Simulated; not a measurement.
# BiTeBr and BiTeI side by side

BiTeBr and BiTeI in single layers of one structure, both computed with PBE. They differ in one element alone, Br and I, which stand in one column of the periodic table. Each panel has its zero at its own valence-band top.

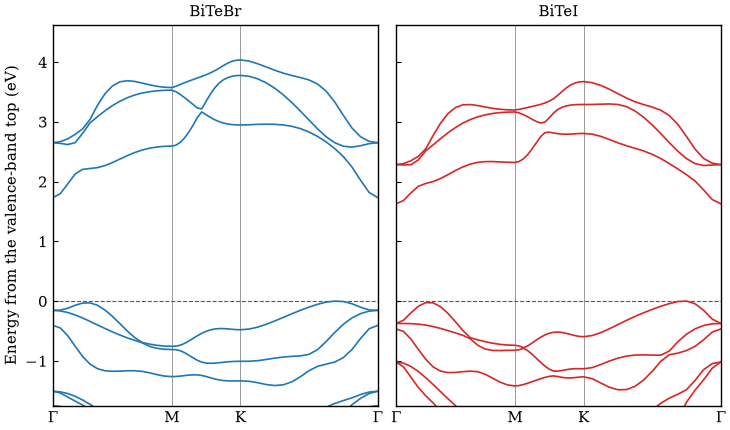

| compound | a (Å) | gap on the path (eV) | kind | valence top | conduction bottom |
| --- | --- | --- | --- | --- | --- |
| BiTeBr | 4.27 | 1.73 | indirect | between Γ and K (about 31 % of the way from Γ) | Γ |
| BiTeI | 4.34 | 1.63 | indirect | between Γ and K (about 25 % of the way from Γ) | Γ |

From BiTeBr to BiTeI the gap falls, from 1.73 to 1.63 eV. Both gaps are indirect on this path. Spin–orbit coupling is left out, which matters most for the heaviest of them.

Run times and hardware (SCF, bands and DOS, PBE-D3(BJ), 3 atoms, k-mesh 12×12×1, cutoff 420 eV), on shared hosts:

| formula | hardware | wall time |
| --- | --- | --- |
| BiTeBr | 2 threads of Arm Neoverse V2 | 14 s |
| BiTeI | 2 threads of Intel Xeon Platinum 8488C (Sapphire Rapids) | 15 s |
